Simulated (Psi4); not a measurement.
Si2H5: field calculation

System: Si2H5, multiplicity 2, SMILES [SiH2][SiH3].
Method: SOS-MP2/def2-SVPD, UHF, in an applied electric field (Psi4 1.11).

The geometry comes from this level: PBE0-D4/def2-TZVP.

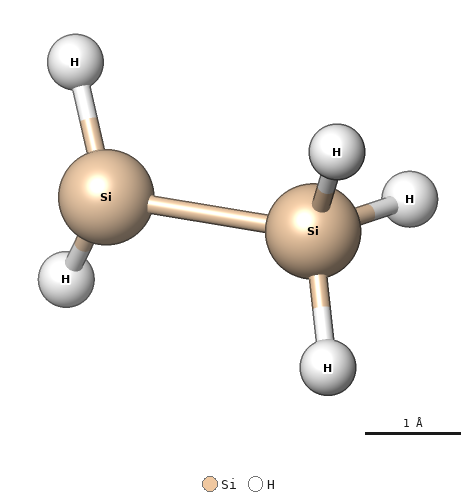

*The input geometry (ball-and-stick view, seen at a tilt).*

Input file (run.py):
```python
import psi4

psi4.set_memory('1600 MB')
psi4.set_num_threads(1)
psi4.set_output_file('psi4.out', False)

with open('h5si2.xyz') as f:
    atoms = ''.join(f.readlines()[2:])
molecule = psi4.geometry('0 2\n' + atoms + 'symmetry c1\nno_reorient\nno_com')

psi4.set_options({
    'reference': 'uhf',
    'scf_type': 'pk',
    'freeze_core': True,
    'mp2_type': 'conv',
    'perturb_h': True,
    'perturb_with': 'dipole',
    'perturb_dipole': [-0.0, -0.0, 0.005],
})

E, wfn = psi4.energy('sos-mp2/def2-SVPD', molecule=molecule, return_wfn=True)
print(f'total energy {E:.8f} hartree = {E * 27.211386:.5f} eV')
```

File h5si2.xyz:
```
7
H5Si2
Si    -0.209600    -1.361200    -0.191100
Si     0.357900     0.889200    -0.062000
H     -0.002600    -2.123900     1.070300
H     -1.573600    -1.624600    -0.725600
H      0.210000     1.502800    -1.408000
H     -0.495800     1.643100     0.898600
H      1.774900     1.006800     0.372200
```

Run on 1 thread of Intel Xeon @ 2.90GHz (Ice Lake), 16 GiB of memory available, shared host.

Launched with:
```bash
python run.py
```

What the program printed:
```
Psi4 1.11 release

   => Loading Basis Set <=

    Name: DEF2-SVPD
    Role: ORBITAL
    Keyword: BASIS

         ---------------------------------------------------------
                                   SCF
                              UHF Reference
                        1 Threads,   1525 MiB Core
         ---------------------------------------------------------

  ==> Geometry <==

    Molecular point group: c1
    Full point group: C1

    Geometry (in Angstrom), charge = 0, multiplicity = 2:

       Center              X                  Y                   Z               Mass
    ------------   -----------------  -----------------  -----------------  -----------------
         SI          -0.209600000000    -1.361200000000    -0.191100000000    27.976926534650
         SI           0.357900000000     0.889200000000    -0.062000000000    27.976926534650
         H           -0.002600000000    -2.123900000000     1.070300000000     1.007825032230
         H           -1.573600000000    -1.624600000000    -0.725600000000     1.007825032230
         H            0.210000000000     1.502800000000    -1.408000000000     1.007825032230
         H           -0.495800000000     1.643100000000     0.898600000000     1.007825032230
         H            1.774900000000     1.006800000000     0.372200000000     1.007825032230

  Running in c1 symmetry.

  Rotational constants: A =      1.53012  B =      0.17242  C =      0.17087 [cm^-1]
  Rotational constants: A =  45871.88727  B =   5168.88521  C =   5122.54430 [MHz]
  Nuclear repulsion =   82.765864335856378

  Charge       = 0
  Multiplicity = 2
  Electrons    = 33
  Nalpha       = 17
  Nbeta        = 16

  ==> Algorithm <==

  SCF Algorithm Type is PK.
  DIIS enabled.
  MOM disabled.
  Fractional occupation disabled.
  Guess Type is SAD.
  Energy threshold   = 1.00e-08
  Density threshold  = 1.00e-08
  Integral threshold = 1.00e-12

  ==> Primary Basis <==

  Basis Set: DEF2-SVPD
    Blend: DEF2-SVPD
    Number of shells: 40
    Number of basis functions: 88
    Number of Cartesian functions: 92
    Spherical Harmonics?: true
    Max angular momentum: 2

  ==> Integral Setup <==

  Using in-core PK algorithm.
   Calculation information:
      Number of atoms:                   7
      Number of AO shells:              40
      Number of primitives:             70
      Number of atomic orbitals:        92
      Number of basis functions:        88

      Integral cutoff                 1.00e-12
      Number of threads:                 1

  Performing in-core PK
  Using 15338972 doubles for integral storage.
  We computed 326667 shell quartets total.
  Whereas there are 336610 unique shell quartets.

  ==> DiskJK: Disk-Based J/K Matrices <==

    J tasked:                  Yes
    K tasked:                  Yes
    wK tasked:                  No
    Memory [MiB]:             1144
    Schwarz Cutoff:          1E-12

  Perturbing V by 0.005000 mu(z).
  Minimum eigenvalue in the overlap matrix is 3.6589598325E-04.
  Reciprocal condition number of the overlap matrix is 5.2664987697E-05.
    Using symmetric orthogonalization.

  ==> Pre-Iterations <==

  SCF Guess: Superposition of Atomic Densities via on-the-fly atomic UHF (no occupation information).

   -------------------------
    Irrep   Nso     Nmo
   -------------------------
     A         88      88
   -------------------------
    Total      88      88
   -------------------------

  ==> Iterations <==

                        Total Energy        Delta E     RMS |[F,P]|

   @UHF iter SAD:  -579.85165967163653   -5.79852e+02   0.00000e+00
   @UHF iter   1:  -580.50665510355554   -6.54995e-01   1.71689e-03 DIIS/ADIIS
   @UHF iter   2:  -580.54232035229450   -3.56652e-02   6.17239e-04 DIIS/ADIIS
   @UHF iter   3:  -580.54817870944589   -5.85836e-03   1.83785e-04 DIIS/ADIIS
   @UHF iter   4:  -580.54879850518512   -6.19796e-04   5.93533e-05 DIIS
   @UHF iter   5:  -580.54887775000623   -7.92448e-05   2.10025e-05 DIIS
   @UHF iter   6:  -580.54888911064734   -1.13606e-05   5.82492e-06 DIIS
   @UHF iter   7:  -580.54888984857462   -7.37927e-07   2.29737e-06 DIIS
   @UHF iter   8:  -580.54888996801310   -1.19438e-07   8.52210e-07 DIIS
   @UHF iter   9:  -580.54888998606020   -1.80471e-08   2.80460e-07 DIIS
   @UHF iter  10:  -580.54888998798469   -1.92449e-09   8.62176e-08 DIIS
   @UHF iter  11:  -580.54888998814977   -1.65073e-10   2.63686e-08 DIIS
   @UHF iter  12:  -580.54888998816375   -1.39835e-11   8.25211e-09 DIIS
  Energy and wave function converged.

  ==> Post-Iterations <==

   @Spin Contamination Metric:   8.585879480E-03
   @S^2 Expected:                7.500000000E-01
   @S^2 Observed:                7.585858795E-01
   @S   Expected:                5.000000000E-01
   @S   Observed:                5.000000000E-01

    Orbital Energies [Eh]
    ---------------------

    Alpha Occupied:

       1A    -68.760930     2A    -68.760227     3A     -6.133365
       4A     -6.130043     5A     -4.249923     6A     -4.240605
       7A     -4.240218     8A     -4.240170     9A     -4.240026
      10A     -4.239775    11A     -0.758829    12A     -0.672327
      13A     -0.502233    14A     -0.493907    15A     -0.473536
      16A     -0.424006    17A     -0.321134

    Alpha Virtual:

      18A      0.084844    19A      0.092728    20A      0.122213
      21A      0.135378    22A      0.136506    23A      0.139162
      24A      0.163212    25A      0.174286    26A      0.204035
      27A      0.213180    28A      0.217255    29A      0.222402
      30A      0.243875    31A      0.265965    32A      0.273454
      33A      0.317288    34A      0.328354    35A      0.337093
      36A      0.355012    37A      0.358864    38A      0.370097
      39A      0.371133    40A      0.378958    41A      0.394318
      42A      0.396840    43A      0.422029    44A      0.425857
      45A      0.446564    46A      0.476108    47A      0.501599
      48A      0.504543    49A      0.507759    50A      0.537987
      51A      0.553744    52A      0.588151    53A      0.698372
      54A      0.708038    55A      0.747874    56A      0.792857
      57A      0.795428    58A      0.825963    59A      0.832944
      60A      0.864125    61A      0.913898    62A      0.914875
      63A      0.924910    64A      0.951755    65A      0.957239
      66A      0.980792    67A      0.981502    68A      1.109269
      69A      1.244794    70A      1.281418    71A      1.288248
      72A      1.288850    73A      1.321983    74A      1.844028
      75A      1.910344    76A      1.942438    77A      1.955704
      78A      1.982229    79A      2.020015    80A      2.048709
      81A      2.126483    82A      2.156844    83A      2.164723
      84A      2.323146    85A      2.362912    86A      2.511624
      87A      2.537852    88A      2.565015

    Beta Occupied:

       1A    -68.760308     2A    -68.755098     3A     -6.130138
       4A     -6.124877     5A     -4.240611     6A     -4.240206
       7A     -4.240090     8A     -4.236129     9A     -4.235992
      10A     -4.227723    11A     -0.738451    12A     -0.643485
      13A     -0.499011    14A     -0.485209    15A     -0.472496
      16A     -0.412619

    Beta Virtual:

      17A      0.038685    18A      0.088875    19A      0.098557
      20A      0.126259    21A      0.144865    22A      0.150411
      23A      0.159421    24A      0.174776    25A      0.189563
      26A      0.208376    27A      0.220786    28A      0.229889
      29A      0.233506    30A      0.247624    31A      0.276327
      32A      0.296094    33A      0.321240    34A      0.331777
      35A      0.343147    36A      0.360613    37A      0.364794
      38A      0.373875    39A      0.382699    40A      0.385099
      41A      0.402395    42A      0.403969    43A      0.428966
      44A      0.430826    45A      0.451421    46A      0.479181
      47A      0.507329    48A      0.509897    49A      0.515505
      50A      0.539763    51A      0.562690    52A      0.600890
      53A      0.713300    54A      0.743728    55A      0.772718
      56A      0.800586    57A      0.811117    58A      0.830101
      59A      0.834167    60A      0.884289    61A      0.917341
      62A      0.923149    63A      0.946772    64A      0.961178
      65A      0.969031    66A      0.989132    67A      0.996033
      68A      1.115309    69A      1.246716    70A      1.285879
      71A      1.288886    72A      1.293062    73A      1.326724
      74A      1.845088    75A      1.910849    76A      1.944351
      77A      1.956462    78A      1.984928    79A      2.022791
      80A      2.049648    81A      2.127130    82A      2.157540
      83A      2.166064    84A      2.324236    85A      2.365350
      86A      2.514097    87A      2.539833    88A      2.566125

    Final Occupation by Irrep:
              A
    DOCC [    16 ]
    SOCC [     1 ]
    NA   [    17 ]
    NB   [    16 ]

  @UHF Final Energy:  -580.54888998816375

   => Energetics <=

    Nuclear Repulsion Energy =             82.7658643358563779
    One-Electron Energy =                -969.3058091502389289
    Two-Electron Energy =                 305.9910548262187717
    Total Energy =                       -580.5488899881638645

  UHF NO Occupations:
  HONO-2 :   15  A 1.9995507
  HONO-1 :   16  A 1.9966648
  HONO-0 :   17  A 1.0000000
  LUNO+0 :   18  A 0.0033352
  LUNO+1 :   19  A 0.0004493
  LUNO+2 :   20  A 0.0003690
  LUNO+3 :   21  A 0.0001301

Computation Completed

Properties will be evaluated at   0.000000,   0.000000,   0.000000 [a0]

Properties computed using the SCF density matrix

 Multipole Moments:

 ------------------------------------------------------------------------------------
     Multipole            Electronic (a.u.)      Nuclear  (a.u.)        Total (a.u.)
 ------------------------------------------------------------------------------------

 L = 1.  Multiply by 2.5417464519 to convert [e a0] to [Debye]
 Dipole X            :         -3.7744862            3.7588542           -0.0156320
 Dipole Y            :         11.7455021          -11.7234829            0.0220192
 Dipole Z            :          6.0496815           -6.3039374           -0.2542559
 Magnitude           :                                                    0.2556859

 ------------------------------------------------------------------------------------

	total time  =          2 seconds =       0.03 minutes
 MINTS: Wrapper to libmints.

   Calculation information:
      Number of threads:                 1
      Number of atoms:                   7
      Number of AO shells:              40
      Number of SO shells:              40
      Number of primitives:             70
      Number of atomic orbitals:        92
      Number of basis functions:        88

      Number of irreps:                  1
      Integral cutoff                 1.00e-12
      Number of functions per irrep: [  88 ]

 OEINTS: Overlap, kinetic, potential, dipole, and quadrupole integrals
         stored in file 35.

      Computing two-electron integrals...done
      Computed 7384513 non-zero two-electron integrals.
        Stored in file 33.

  Module OCC Options:
  ----------------------------------------------------------------------------
  ACTIVE                        => (empty)
  BASIS_RELATIVISTIC            => (empty)
  BENCH                         => (empty)
  CACHELEVEL                    => (empty)
  CCL_ENERGY                    => (empty)
  CC_MAXITER                    => (empty)
  CC_TYPE                       => (empty)
  CEPA_OS_SCALE                 => (empty)
  CEPA_SOS_SCALE                => (empty)
  CEPA_SS_SCALE                 => (empty)
  CEPA_TYPE                     => (empty)
  CI_TYPE                       => (empty)
  CUBEPROP_BASIS_FUNCTIONS      => (empty)
  CUBEPROP_FILEPATH             => (empty)
  CUBEPROP_ISOCONTOUR_THRESHOLD => (empty)
  CUBEPROP_ORBITALS             => (empty)
  CUBEPROP_TASKS                => (empty)
  CUBIC_BASIS_TOLERANCE         => (empty)
  CUBIC_BLOCK_MAX_POINTS        => (empty)
  CUBIC_GRID_OVERAGE            => (empty)
  CUBIC_GRID_SPACING            => (empty)
  CUTOFF                        => (empty)
  DDX                           => (empty)
  DEBUG                         => (empty)
  DERTYPE                       => (empty)
  DF_BASIS_CC                   => (empty)
  DIE_IF_NOT_CONVERGED          => (empty)
  DIIS_MAX_VECS                 => (empty)
  DIIS_MIN_VECS                 => (empty)
  DKH_ORDER                     => (empty)
  DOCC                          => (empty)
  DO_DIIS                       => (empty)
  DO_LEVEL_SHIFT                => (empty)
  DO_SCS                        => (empty)
  DO_SOS                        => (empty)
  E3_SCALE                      => (empty)
  EA_POLES                      => (empty)
  EKT_EA                        => (empty)
  EKT_IP                        => (empty)
  EP_EA_POLES                   => (empty)
  EP_IP_POLES                   => (empty)
  EP_MAXITER                    => (empty)
  EXTERNAL_POTENTIAL_SYMMETRY   => (empty)
  E_CONVERGENCE                 => 1e-06           !
  FREEZE_CORE                   => 1               !
  FREEZE_CORE_POLICY            => (empty)
  FROZEN_DOCC                   => (empty)
  FROZEN_UOCC                   => (empty)
  INTEGRAL_PACKAGE              => (empty)
  IP_POLES                      => (empty)
  LEVEL_SHIFT                   => (empty)
  LITERAL_CFOUR                 => (empty)
  LS_THC_BASIS_TOLERANCE        => (empty)
  LS_THC_DF                     => (empty)
  LS_THC_PRUNING_SCHEME         => (empty)
  LS_THC_RADIAL_POINTS          => (empty)
  LS_THC_SPHERICAL_POINTS       => (empty)
  LS_THC_S_EPSILON              => (empty)
  LS_THC_WEIGHTS_TOLERANCE      => (empty)
  MAT_NUM_COLUMN_PRINT          => (empty)
  MAX_MOGRAD_CONVERGENCE        => (empty)
  MAX_RADIAL_MOMENT             => (empty)
  MBIS_D_CONVERGENCE            => (empty)
  MBIS_MAXITER                  => (empty)
  MBIS_PRUNING_SCHEME           => (empty)
  MBIS_RADIAL_POINTS            => (empty)
  MBIS_SPHERICAL_POINTS         => (empty)
  MOGRAD_DAMPING                => (empty)
  MOLDEN_WITH_VIRTUAL           => (empty)
  MO_MAXITER                    => (empty)
  MO_READ                       => (empty)
  MO_STEP_MAX                   => (empty)
  MO_WRITE                      => (empty)
  MP2_OS_SCALE                  => (empty)
  MP2_SOS_SCALE                 => (empty)
  MP2_SOS_SCALE2                => (empty)
  MP2_SS_SCALE                  => (empty)
  MP2_TYPE                      => CONV            !
  MP_TYPE                       => (empty)
  NAT_ORBS                      => (empty)
  NUM_FROZEN_DOCC               => (empty)
  NUM_FROZEN_UOCC               => (empty)
  NUM_GPUS                      => (empty)
  OCC_ORBS_PRINT                => (empty)
  OEPROP                        => (empty)
  OPT_METHOD                    => (empty)
  ORBITAL_OPTIMIZER_PACKAGE     => (empty)
  ORB_OPT                       => FALSE           !
  ORB_RESP_SOLVER               => (empty)
  ORTH_TYPE                     => (empty)
  OS_SCALE                      => (empty)
  PARENT_SYMMETRY               => (empty)
  PCG_BETA_TYPE                 => (empty)
  PCG_CONVERGENCE               => (empty)
  PCG_MAXITER                   => (empty)
  PCM                           => (empty)
  PE                            => (empty)
  PRINT                         => (empty)
  PRINT_NOONS                   => (empty)
  PROPERTIES                    => (empty)
  PROPERTIES_ORIGIN             => (empty)
  PUREAM                        => (empty)
  QC_MODULE                     => (empty)
  RAS1                          => (empty)
  RAS2                          => (empty)
  RAS3                          => (empty)
  RAS4                          => (empty)
  RELATIVISTIC                  => (empty)
  RELAXED                       => (empty)
  REMP_A                        => (empty)
  RESTRICTED_DOCC               => (empty)
  RESTRICTED_UOCC               => (empty)
  RMS_MOGRAD_CONVERGENCE        => (empty)
  R_CONVERGENCE                 => (empty)
  SCF_TYPE                      => PK              !
  SCREENING                     => (empty)
  SCS_TYPE                      => (empty)
  SOCC                          => (empty)
  SOS_TYPE                      => (empty)
  SPIN_SCALE_TYPE               => SOS             !
  SS_SCALE                      => (empty)
  SYMMETRIZE                    => (empty)
  TPDM_ABCD_TYPE                => (empty)
  WFN                           => (empty)
  WFN_TYPE                      => OMP2            !
  WRITER_FILE_LABEL             => (empty)
  ZORA_BASIS_TOLERANCE          => (empty)
  ZORA_NR_DEBUG                 => (empty)
  ZORA_PRUNING_SCHEME           => (empty)
  ZORA_RADIAL_POINTS            => (empty)
  ZORA_SPHERICAL_POINTS         => (empty)

 ==============================================================================
 ==============================================================================
 ==============================================================================

                             MP2

 ==============================================================================
 ==============================================================================
 ==============================================================================

	MO spaces per irreps...

	IRREP   FC   AOCC  BOCC  AVIR    BVIR  FV
	==========================================
	   A    10     7     6    71     72     0
	==========================================

	Computing MP2 energy using SCF MOs (Canonical MP2)...
	==============================================================================
	Nuclear Repulsion Energy (a.u.)    :    82.76586433585638
	SCF Energy (a.u.)                  :  -580.54888998816375
	REF Energy (a.u.)                  :  -580.54888998816375
	Alpha-Alpha Contribution (a.u.)    :    -0.01851813088509
	Alpha-Beta Contribution (a.u.)     :    -0.17042847506363
	Beta-Beta Contribution (a.u.)      :    -0.01092839598488
	Scaled_SS Correlation Energy (a.u.):    -0.00981550895665
	Scaled_OS Correlation Energy (a.u.):    -0.20451417007636
	SCS-MP2 Total Energy (a.u.)        :  -580.76321966719672
	SOS-MP2 Total Energy (a.u.)        :  -580.75340415824007
	SCSN-MP2 Total Energy (a.u.)       :  -580.60071587545485
	SCS-MP2-VDW Total Energy (a.u.)    :  -580.78176169968015
	SOS-PI-MP2 Total Energy (a.u.)     :  -580.78748985325285
	MP2 Correlation Energy (a.u.)      :    -0.19987500193360
	MP2 Total Energy (a.u.)            :  -580.74876499009736
	==============================================================================

	total time  =          2 seconds =       0.03 minutes
```

Standard output:
```
total energy -580.75340416 hartree = -15803.10505 eV
```

Summary:

- outcome: converged
- total energy: −580.753404 hartree
- SCF energy: −580.548890 hartree
- MP2 energy: −580.748765 hartree
- correlation energy: −0.204514 hartree
- basis functions: 88
- ⟨S²⟩: 0.759
- wall time: 4.5 s
- peak memory: 0.43 GiB
